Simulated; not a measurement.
# Pulling apart: C2, between Pd (111) faces with pyramids, part 4 of 6

Wanted: the geometry, energy and conductance at each step of a pull.

DFT PBE, plane waves, PAW; relaxation of a junction, electrodes held but for their tips (the session's first sound run).

So far, conductance of the junction (G₀): step 3 (transmission between the leads, displacement 0 Å) 1.13; step 5 (displacement 0.3 Å) 1.22.

## (7) The open system, displacement 0.6 Å

This step: DFT PBE, plane waves, PAW; transmission of a junction between electrodes.

The transmission is computed for this geometry in the same way.

Contents of input.yaml:

```yaml
crystal:
  lattice:
    - [8.3580021536, 0.0, 0.0]
    - [4.1790010768, 7.2382421899, 0.0]
    - [0.0, 0.0, 26.089374137]
  atoms:
    - { symbol: Pd, position: [0.722222222, 0.722222222, 2.0e-10] }
    - { symbol: Pd, position: [0.722222222, 0.055555556, 2.0e-10] }
    - { symbol: Pd, position: [0.722222222, 0.388888889, 2.0e-10] }
    - { symbol: Pd, position: [0.055555556, 0.722222222, 2.0e-10] }
    - { symbol: Pd, position: [0.0555555557, 0.0555555557, 2.0e-10] }
    - { symbol: Pd, position: [0.0555555557, 0.3888888887, 2.0e-10] }
    - { symbol: Pd, position: [0.388888889, 0.722222222, 2.0e-10] }
    - { symbol: Pd, position: [0.3888888887, 0.0555555557, 2.0e-10] }
    - { symbol: Pd, position: [0.388888889, 0.388888889, 2.0e-10] }
    - { symbol: Pd, position: [0.8333333333, 0.8333333333, 0.0871910547] }
    - { symbol: Pd, position: [0.833333333, 0.166666667, 0.0871910547] }
    - { symbol: Pd, position: [0.833333333, 0.5, 0.0871910547] }
    - { symbol: Pd, position: [0.166666667, 0.833333333, 0.0871910547] }
    - { symbol: Pd, position: [0.1666666667, 0.1666666667, 0.0871910547] }
    - { symbol: Pd, position: [0.166666667, 0.5, 0.0871910547] }
    - { symbol: Pd, position: [0.5, 0.833333333, 0.0871910547] }
    - { symbol: Pd, position: [0.5, 0.166666667, 0.0871910547] }
    - { symbol: Pd, position: [0.5, 0.5, 0.0871910547] }
    - { symbol: Pd, position: [0.9444444443, 0.9444444443, 0.1743821102] }
    - { symbol: Pd, position: [0.944444444, 0.277777778, 0.1743821102] }
    - { symbol: Pd, position: [0.9444444443, 0.6111111113, 0.1743821102] }
    - { symbol: Pd, position: [0.277777778, 0.944444444, 0.1743821102] }
    - { symbol: Pd, position: [0.277777778, 0.277777778, 0.1743821102] }
    - { symbol: Pd, position: [0.277777778, 0.611111111, 0.1743821102] }
    - { symbol: Pd, position: [0.6111111113, 0.9444444443, 0.1743821102] }
    - { symbol: Pd, position: [0.611111111, 0.277777778, 0.1743821102] }
    - { symbol: Pd, position: [0.611111111, 0.611111111, 0.1743821102] }
    - { symbol: Pd, position: [0.3931574069, 0.3931574069, 0.2604704783] }
    - { symbol: Pd, position: [0.7136851862, 0.3931574069, 0.2604704783] }
    - { symbol: Pd, position: [0.3931574069, 0.7136851862, 0.2604704783] }
    - { symbol: Pd, position: [0.5, 0.5, 0.3554133199] }
    - { symbol: C, position: [0.5, 0.5, 0.4314441595] }
    - { symbol: C, position: [0.5, 0.5, 0.4813647849] }
    - { symbol: Pd, position: [0.5, 0.5, 0.5573956245] }
    - { symbol: Pd, position: [0.6068425931, 0.6068425931, 0.652338466] }
    - { symbol: Pd, position: [0.2863148138, 0.6068425931, 0.652338466] }
    - { symbol: Pd, position: [0.6068425931, 0.2863148138, 0.652338466] }
    - { symbol: Pd, position: [0.388888889, 0.388888889, 0.7384268342] }
    - { symbol: Pd, position: [0.388888889, 0.722222222, 0.7384268342] }
    - { symbol: Pd, position: [0.3888888887, 0.0555555557, 0.7384268342] }
    - { symbol: Pd, position: [0.722222222, 0.388888889, 0.7384268342] }
    - { symbol: Pd, position: [0.722222222, 0.722222222, 0.7384268342] }
    - { symbol: Pd, position: [0.722222222, 0.055555556, 0.7384268342] }
    - { symbol: Pd, position: [0.0555555557, 0.3888888887, 0.7384268342] }
    - { symbol: Pd, position: [0.055555556, 0.722222222, 0.7384268342] }
    - { symbol: Pd, position: [0.0555555557, 0.0555555557, 0.7384268342] }
    - { symbol: Pd, position: [0.5, 0.5, 0.8256178897] }
    - { symbol: Pd, position: [0.5, 0.833333333, 0.8256178897] }
    - { symbol: Pd, position: [0.5, 0.166666667, 0.8256178897] }
    - { symbol: Pd, position: [0.833333333, 0.5, 0.8256178897] }
    - { symbol: Pd, position: [0.8333333333, 0.8333333333, 0.8256178897] }
    - { symbol: Pd, position: [0.833333333, 0.166666667, 0.8256178897] }
    - { symbol: Pd, position: [0.166666667, 0.5, 0.8256178897] }
    - { symbol: Pd, position: [0.166666667, 0.833333333, 0.8256178897] }
    - { symbol: Pd, position: [0.1666666667, 0.1666666667, 0.8256178897] }
    - { symbol: Pd, position: [0.611111111, 0.611111111, 0.9128089442] }
    - { symbol: Pd, position: [0.6111111113, 0.9444444443, 0.9128089442] }
    - { symbol: Pd, position: [0.611111111, 0.277777778, 0.9128089442] }
    - { symbol: Pd, position: [0.9444444443, 0.6111111113, 0.9128089442] }
    - { symbol: Pd, position: [0.9444444443, 0.9444444443, 0.9128089442] }
    - { symbol: Pd, position: [0.944444444, 0.277777778, 0.9128089442] }
    - { symbol: Pd, position: [0.277777778, 0.611111111, 0.9128089442] }
    - { symbol: Pd, position: [0.277777778, 0.944444444, 0.9128089442] }
    - { symbol: Pd, position: [0.277777778, 0.277777778, 0.9128089442] }
kpoints:
  mp_grid: { grid: [4, 4, 1] }
scf:
  occupations: { method: fermi_dirac, width: 0.1 }
hamiltonian:
  xc: pbe
output:
  transmission:
    leads: [[55, 0]]
    e_range: [-0.42, 0.42]
    de: 0.035
    kmesh: [4, 4]
  write_potential: true
  write_density: true
  volumetric_format: npy
```

Launch:

```sh
dft run input.yaml --threads 16 --pin off --max-ram 61440MiB --backend cuda --events-out ev --progress --plain --runs-dir out --max-vram 78GiB
```

Numbers of over 12 decimals in the logs are rounded to 6 here.

Output:

```text
[...]
Crystal: 64 atoms, lattice volume = 1578.335 Å³
Basis set: ecut = 420 eV, 30759 PW (Γ)
Bands: 675, of which v1, the nominal top of the filled ones, is band 562 counted from 1 (561 counted from 0)
Symmetry: 12 space group operations
[...]
k-points: 4 of 16
[...]
transmission: 160 of 160 steps passed
[...]
SCF converged after 14 iterations
[...]
--- Transmission ---
  basis      : 517 plane waves across, 40 finite elements along
  points     : 4, standing for a mesh of 4 x 4
  on the GPU : 4 of these points
[...]
filled         : 46.9 meV over the level at which it is neutral
    channels       : 1.056250e1 a spin
[...]
junction   : crystal 0 to crystal 0, -0.44 to 23.38 Å
    transmission   : 1.380494e0 a spin
[...]
resistance     : 4.9251e-3 Ω µm² beyond half of each lead's own
```

It took 1.7 min on 1 × NVIDIA GB200 with 16 threads of Arm Neoverse V2, shared host; peak memory 6.4 GiB; 16 min of CPU time.

Transmission, one spin against energy, zero at the Fermi level:

| energy (eV) | transmission, one spin |
| --- | --- |
| -0.420 | 1.61 |
| -0.350 | 2.14 |
| -0.280 | 1.93 |
| -0.210 | 1.83 |
| -0.175 | 1.95 |
| -0.140 | 2.04 |
| -0.105 | 1.77 |
| -0.035 | 1.26 |
| 0.000 | 1.38 |
| 0.035 | 1.87 |
| 0.105 | 0.685 |
| 0.175 | 0.463 |
| 0.210 | 0.418 |
| 0.280 | 0.353 |
| 0.350 | 0.302 |
| 0.420 | 0.252 |

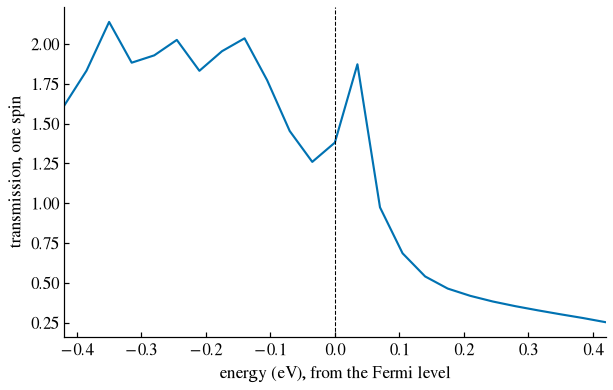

Transmission, one spin, plotted against energy.

The conductance is 1.39 G₀. The conductance is 1.1 times that of the last run that gave one. The lead's Hamiltonian steps by 59.5 meV, which the program calls too much for a lead. The largest term of the program's error estimate is 114 %, from the steps of its leads' Hamiltonians or their offsets.

## (8) Relaxation of the scattering region, displacement 0.9 Å

This step: DFT PBE, plane waves, PAW; relaxation of a junction, electrodes held but for their tips.

The electrodes are moved to a displacement of 0.9 Å, starting from the last relaxed geometry, with the added length put in thirds behind each tip atom and into one gap between the tips; the free atoms then relax.

The cell differs from the one that the last finished run ended in (c 26.089 → 26.389 Å).

Contents of input.yaml:

```yaml
crystal:
  lattice:
    - [8.3580021536, 0.0, 0.0]
    - [4.1790010768, 7.2382421899, 0.0]
    - [0.0, 0.0, 26.389374137]
  atoms:
    - { symbol: Pd, position: [0.722222222, 0.722222222, 0.0] }
    - { symbol: Pd, position: [0.722222222, 0.055555556, 0.0] }
    - { symbol: Pd, position: [0.722222222, 0.388888889, 0.0] }
    - { symbol: Pd, position: [0.055555556, 0.722222222, 0.0] }
    - { symbol: Pd, position: [0.055555556, 0.055555556, 0.0] }
    - { symbol: Pd, position: [0.055555556, 0.388888889, 0.0] }
    - { symbol: Pd, position: [0.388888889, 0.722222222, 0.0] }
    - { symbol: Pd, position: [0.388888889, 0.055555556, 0.0] }
    - { symbol: Pd, position: [0.388888889, 0.388888889, 0.0] }
    - { symbol: Pd, position: [0.833333333, 0.833333333, 0.086199848] }
    - { symbol: Pd, position: [0.833333333, 0.166666667, 0.086199848] }
    - { symbol: Pd, position: [0.833333333, 0.5, 0.086199848] }
    - { symbol: Pd, position: [0.166666667, 0.833333333, 0.086199848] }
    - { symbol: Pd, position: [0.166666667, 0.166666667, 0.086199848] }
    - { symbol: Pd, position: [0.166666667, 0.5, 0.086199848] }
    - { symbol: Pd, position: [0.5, 0.833333333, 0.086199848] }
    - { symbol: Pd, position: [0.5, 0.166666667, 0.086199848] }
    - { symbol: Pd, position: [0.5, 0.5, 0.086199848] }
    - { symbol: Pd, position: [0.944444444, 0.944444444, 0.172399697] }
    - { symbol: Pd, position: [0.944444444, 0.277777778, 0.172399697] }
    - { symbol: Pd, position: [0.944444444, 0.611111111, 0.172399697] }
    - { symbol: Pd, position: [0.277777778, 0.944444444, 0.172399697] }
    - { symbol: Pd, position: [0.277777778, 0.277777778, 0.172399697] }
    - { symbol: Pd, position: [0.277777778, 0.611111111, 0.172399697] }
    - { symbol: Pd, position: [0.611111111, 0.944444444, 0.172399697] }
    - { symbol: Pd, position: [0.611111111, 0.277777778, 0.172399697] }
    - { symbol: Pd, position: [0.611111111, 0.611111111, 0.172399697] }
    - { symbol: Pd, position: [0.393157407, 0.393157407, 0.257509395] }
    - { symbol: Pd, position: [0.713685186, 0.393157407, 0.257509395] }
    - { symbol: Pd, position: [0.393157407, 0.713685186, 0.257509395] }
    - { symbol: Pd, position: [0.5, 0.5, 0.35516231] }
    - { symbol: C, position: [0.5, 0.5, 0.430328815] }
    - { symbol: C, position: [0.5, 0.5, 0.483471336] }
    - { symbol: Pd, position: [0.5, 0.5, 0.558637841] }
    - { symbol: Pd, position: [0.606842593, 0.606842593, 0.656290756] }
    - { symbol: Pd, position: [0.286314814, 0.606842593, 0.656290756] }
    - { symbol: Pd, position: [0.606842593, 0.286314814, 0.656290756] }
    - { symbol: Pd, position: [0.388888889, 0.388888889, 0.741400453] }
    - { symbol: Pd, position: [0.388888889, 0.722222222, 0.741400453] }
    - { symbol: Pd, position: [0.388888889, 0.055555556, 0.741400453] }
    - { symbol: Pd, position: [0.722222222, 0.388888889, 0.741400453] }
    - { symbol: Pd, position: [0.722222222, 0.722222222, 0.741400453] }
    - { symbol: Pd, position: [0.722222222, 0.055555556, 0.741400453] }
    - { symbol: Pd, position: [0.055555556, 0.388888889, 0.741400453] }
    - { symbol: Pd, position: [0.055555556, 0.722222222, 0.741400453] }
    - { symbol: Pd, position: [0.055555556, 0.055555556, 0.741400453] }
    - { symbol: Pd, position: [0.5, 0.5, 0.827600302] }
    - { symbol: Pd, position: [0.5, 0.833333333, 0.827600302] }
    - { symbol: Pd, position: [0.5, 0.166666667, 0.827600302] }
    - { symbol: Pd, position: [0.833333333, 0.5, 0.827600302] }
    - { symbol: Pd, position: [0.833333333, 0.833333333, 0.827600302] }
    - { symbol: Pd, position: [0.833333333, 0.166666667, 0.827600302] }
    - { symbol: Pd, position: [0.166666667, 0.5, 0.827600302] }
    - { symbol: Pd, position: [0.166666667, 0.833333333, 0.827600302] }
    - { symbol: Pd, position: [0.166666667, 0.166666667, 0.827600302] }
    - { symbol: Pd, position: [0.611111111, 0.611111111, 0.913800151] }
    - { symbol: Pd, position: [0.611111111, 0.944444444, 0.913800151] }
    - { symbol: Pd, position: [0.611111111, 0.277777778, 0.913800151] }
    - { symbol: Pd, position: [0.944444444, 0.611111111, 0.913800151] }
    - { symbol: Pd, position: [0.944444444, 0.944444444, 0.913800151] }
    - { symbol: Pd, position: [0.944444444, 0.277777778, 0.913800151] }
    - { symbol: Pd, position: [0.277777778, 0.611111111, 0.913800151] }
    - { symbol: Pd, position: [0.277777778, 0.944444444, 0.913800151] }
    - { symbol: Pd, position: [0.277777778, 0.277777778, 0.913800151] }
kpoints:
  mp_grid: { grid: [2, 2, 1] }
scf:
  occupations: { method: fermi_dirac, width: 0.1 }
hamiltonian:
  xc: pbe
relax:
  constraints:
    - { sites: [0, 1, 2, 3, 4, 5, 6, 7, 8, 9, 10, 11, 12, 13, 14, 15, 16, 17, 18, 19, 20, 21, 22, 23, 24, 25, 26, 37, 38, 39, 40, 41, 42, 43, 44, 45, 46, 47, 48, 49, 50, 51, 52, 53, 54, 55, 56, 57, 58, 59, 60, 61, 62, 63] }
  f_tol: 0.05
  max_steps: 45
```

Output:

```text
[...]
Crystal: 64 atoms, lattice volume = 1596.484 Å³
Basis set: ecut = 420 eV, 31121 PW (Γ), exchange–correlation on 120×120×360 points (8 copies of the dense FFT grid, shifted against one another)
Bands: 675, of which v1, the nominal top of the filled ones, is band 562 counted from 1 (561 counted from 0)
Symmetry: 12 space group operations
[...]
k-points: 2 of 4
[...]
- { symbol: Pd, position: [0.388888889, 0.388889, -2.8124999811723894e-10] }
    - { symbol: Pd, position: [0.833333, 0.833333, 0.086200] }
    - { symbol: Pd, position: [0.833333, 0.166667, 0.086200] }
[...]
- { symbol: C, position: [0.5, 0.5, 0.432215] }
    - { symbol: C, position: [0.5, 0.5, 0.481585] }
[...]
- { symbol: Pd, position: [0.944444, 0.277778, 0.913800] }
    - { symbol: Pd, position: [0.277777778, 0.611111, 0.913800] }
    - { symbol: Pd, position: [0.277778, 0.944444, 0.913800] }
    - { symbol: Pd, position: [0.277778, 0.277778, 0.913800] }
[key lines of the parts left out:]
SCF converged after 7 iterations
```

It took 7.6 s on 1 × NVIDIA GB200 with 16 threads; peak memory 1.6 GiB.

The steps of the relaxation:

| step | energy less that of the first step (eV) | largest force component (eV/Å) |
| --- | --- | --- |
| 1 | 0.0000 | 3.5019 |
| 2 | -0.1767 | 1.7176 |
| 3 | -0.2099 | 0.5858 |
| 4 | -0.2138 | 0.0313 |
| 5 | -0.2138 | 0.0311 |

The run keeps the 12 symmetry operations that it works with, so distortions that break them were not tested.

The atoms that moved most (Å):

| atom | dx | dy | dz | length |
| --- | --- | --- | --- | --- |
| Pd34 | 0.000 | 0.000 | -0.062 | 0.062 |
| Pd31 | 0.000 | 0.000 | 0.062 | 0.062 |
| C33 | 0.000 | 0.000 | -0.050 | 0.050 |
| C32 | 0.000 | 0.000 | 0.050 | 0.050 |

The largest force component on a free atom ends at 0.031 eV/Å, under the limit of 0.05. The apex atoms end 5.25 Å apart, and their nearest bridge atoms lie at 1.97 Å (Pd–C) and 1.97 Å (Pd–C).

## (9) Transmission, displacement 0.9 Å

This step: DFT PBE, plane waves, PAW; transmission of a junction between electrodes.

The transmission is computed for this geometry in the same way.

Contents of input.yaml:

```yaml
crystal:
  lattice:
    - [8.3580021536, 0.0, 0.0]
    - [4.1790010768, 7.2382421899, 0.0]
    - [0.0, 0.0, 26.389374137]
  atoms:
    - { symbol: Pd, position: [0.722222222, 0.722222222, -3.0e-10] }
    - { symbol: Pd, position: [0.722222222, 0.055555556, -3.0e-10] }
    - { symbol: Pd, position: [0.722222222, 0.388888889, -3.0e-10] }
    - { symbol: Pd, position: [0.055555556, 0.722222222, -3.0e-10] }
    - { symbol: Pd, position: [0.0555555557, 0.0555555557, -3.0e-10] }
    - { symbol: Pd, position: [0.0555555557, 0.3888888887, -3.0e-10] }
    - { symbol: Pd, position: [0.388888889, 0.722222222, -3.0e-10] }
    - { symbol: Pd, position: [0.3888888887, 0.0555555557, -3.0e-10] }
    - { symbol: Pd, position: [0.388888889, 0.388888889, -3.0e-10] }
    - { symbol: Pd, position: [0.8333333333, 0.8333333333, 0.0861998482] }
    - { symbol: Pd, position: [0.833333333, 0.166666667, 0.0861998482] }
    - { symbol: Pd, position: [0.833333333, 0.5, 0.0861998482] }
    - { symbol: Pd, position: [0.166666667, 0.833333333, 0.0861998482] }
    - { symbol: Pd, position: [0.1666666667, 0.1666666667, 0.0861998482] }
    - { symbol: Pd, position: [0.166666667, 0.5, 0.0861998482] }
    - { symbol: Pd, position: [0.5, 0.833333333, 0.0861998482] }
    - { symbol: Pd, position: [0.5, 0.166666667, 0.0861998482] }
    - { symbol: Pd, position: [0.5, 0.5, 0.0861998482] }
    - { symbol: Pd, position: [0.9444444443, 0.9444444443, 0.1723996972] }
    - { symbol: Pd, position: [0.944444444, 0.277777778, 0.1723996972] }
    - { symbol: Pd, position: [0.9444444443, 0.6111111113, 0.1723996972] }
    - { symbol: Pd, position: [0.277777778, 0.944444444, 0.1723996972] }
    - { symbol: Pd, position: [0.277777778, 0.277777778, 0.1723996972] }
    - { symbol: Pd, position: [0.277777778, 0.611111111, 0.1723996972] }
    - { symbol: Pd, position: [0.6111111113, 0.9444444443, 0.1723996972] }
    - { symbol: Pd, position: [0.611111111, 0.277777778, 0.1723996972] }
    - { symbol: Pd, position: [0.611111111, 0.611111111, 0.1723996972] }
    - { symbol: Pd, position: [0.3931373723, 0.3931373723, 0.2574344059] }
    - { symbol: Pd, position: [0.7137252553, 0.3931373723, 0.2574344059] }
    - { symbol: Pd, position: [0.3931373723, 0.7137252553, 0.2574344059] }
    - { symbol: Pd, position: [0.5, 0.5, 0.3575006423] }
    - { symbol: C, position: [0.5, 0.5, 0.4322147143] }
    - { symbol: C, position: [0.5, 0.5, 0.4815854361] }
    - { symbol: Pd, position: [0.5, 0.5, 0.5562995081] }
    - { symbol: Pd, position: [0.6068626277, 0.6068626277, 0.6563657445] }
    - { symbol: Pd, position: [0.2862747447, 0.6068626277, 0.6563657445] }
    - { symbol: Pd, position: [0.6068626277, 0.2862747447, 0.6563657445] }
    - { symbol: Pd, position: [0.388888889, 0.388888889, 0.7414004532] }
    - { symbol: Pd, position: [0.388888889, 0.722222222, 0.7414004532] }
    - { symbol: Pd, position: [0.3888888887, 0.0555555557, 0.7414004532] }
    - { symbol: Pd, position: [0.722222222, 0.388888889, 0.7414004532] }
    - { symbol: Pd, position: [0.722222222, 0.722222222, 0.7414004532] }
    - { symbol: Pd, position: [0.722222222, 0.055555556, 0.7414004532] }
    - { symbol: Pd, position: [0.0555555557, 0.3888888887, 0.7414004532] }
    - { symbol: Pd, position: [0.055555556, 0.722222222, 0.7414004532] }
    - { symbol: Pd, position: [0.0555555557, 0.0555555557, 0.7414004532] }
    - { symbol: Pd, position: [0.5, 0.5, 0.8276003022] }
    - { symbol: Pd, position: [0.5, 0.833333333, 0.8276003022] }
    - { symbol: Pd, position: [0.5, 0.166666667, 0.8276003022] }
    - { symbol: Pd, position: [0.833333333, 0.5, 0.8276003022] }
    - { symbol: Pd, position: [0.8333333333, 0.8333333333, 0.8276003022] }
    - { symbol: Pd, position: [0.833333333, 0.166666667, 0.8276003022] }
    - { symbol: Pd, position: [0.166666667, 0.5, 0.8276003022] }
    - { symbol: Pd, position: [0.166666667, 0.833333333, 0.8276003022] }
    - { symbol: Pd, position: [0.1666666667, 0.1666666667, 0.8276003022] }
    - { symbol: Pd, position: [0.611111111, 0.611111111, 0.9138001507] }
    - { symbol: Pd, position: [0.6111111113, 0.9444444443, 0.9138001507] }
    - { symbol: Pd, position: [0.611111111, 0.277777778, 0.9138001507] }
    - { symbol: Pd, position: [0.9444444443, 0.6111111113, 0.9138001507] }
    - { symbol: Pd, position: [0.9444444443, 0.9444444443, 0.9138001507] }
    - { symbol: Pd, position: [0.944444444, 0.277777778, 0.9138001507] }
    - { symbol: Pd, position: [0.277777778, 0.611111111, 0.9138001507] }
    - { symbol: Pd, position: [0.277777778, 0.944444444, 0.9138001507] }
    - { symbol: Pd, position: [0.277777778, 0.277777778, 0.9138001507] }
kpoints:
  mp_grid: { grid: [4, 4, 1] }
scf:
  occupations: { method: fermi_dirac, width: 0.1 }
hamiltonian:
  xc: pbe
output:
  transmission:
    leads: [[55, 0]]
    e_range: [-0.42, 0.42]
    de: 0.035
    kmesh: [4, 4]
  write_potential: true
  write_density: true
  volumetric_format: npy
```

Output:

```text
[...]
Crystal: 64 atoms, lattice volume = 1596.484 Å³
Basis set: ecut = 420 eV, 31121 PW (Γ)
Bands: 675, of which v1, the nominal top of the filled ones, is band 562 counted from 1 (561 counted from 0)
Symmetry: 12 space group operations
[...]
k-points: 4 of 16
[...]
transmission: 164 of 164 steps passed
[...]
SCF converged after 18 iterations
[...]
--- Transmission ---
  basis      : 517 plane waves across, 41 finite elements along
  points     : 4, standing for a mesh of 4 x 4
  on the GPU : 4 of these points
[...]
filled         : 46.8 meV over the level at which it is neutral
    channels       : 1.056250e1 a spin
[...]
junction   : crystal 0 to crystal 0, -0.44 to 23.68 Å
    transmission   : 1.777080e0 a spin
[...]
resistance     : 4.2214e-3 Ω µm² beyond half of each lead's own
```

Run time: 1.8 min. Hardware: 1 × NVIDIA GB200 with 16 threads; peak memory 6.5 GiB; 17 min of CPU time.

The transmission, one spin by energy, zero at the Fermi level:

| energy (eV) | transmission, one spin |
| --- | --- |
| -0.420 | 1.62 |
| -0.350 | 1.75 |
| -0.280 | 1.40 |
| -0.245 | 1.49 |
| -0.210 | 1.22 |
| -0.175 | 1.39 |
| -0.105 | 1.80 |
| -0.035 | 1.76 |
| 0.000 | 1.78 |
| 0.035 | 1.26 |
| 0.105 | 0.640 |
| 0.175 | 0.459 |
| 0.210 | 0.408 |
| 0.280 | 0.330 |
| 0.350 | 0.271 |
| 0.420 | 0.220 |

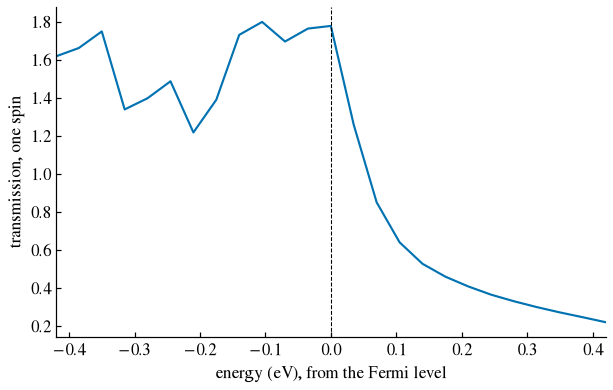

Transmission, one spin against energy.

The conductance is 1.59 G₀. The conductance is 1.1 times that of the last run that gave one. The lead's Hamiltonian steps by 59.2 meV, which the program calls too much for a lead. The largest term of the program's error estimate is 115 %, from the steps of its leads' Hamiltonians or their offsets.

(Continued in part 5 of 6.)

[Logs are printed without paths, hosts, clocks, repeated set-up lines and the standing remarks that a program may print on its own settings, such as how far it seeks lower states.]

[Hosts, paths, dates, database ids (printed as entryN), source tags and the programs' standing remarks are cut or masked in the printed files.]
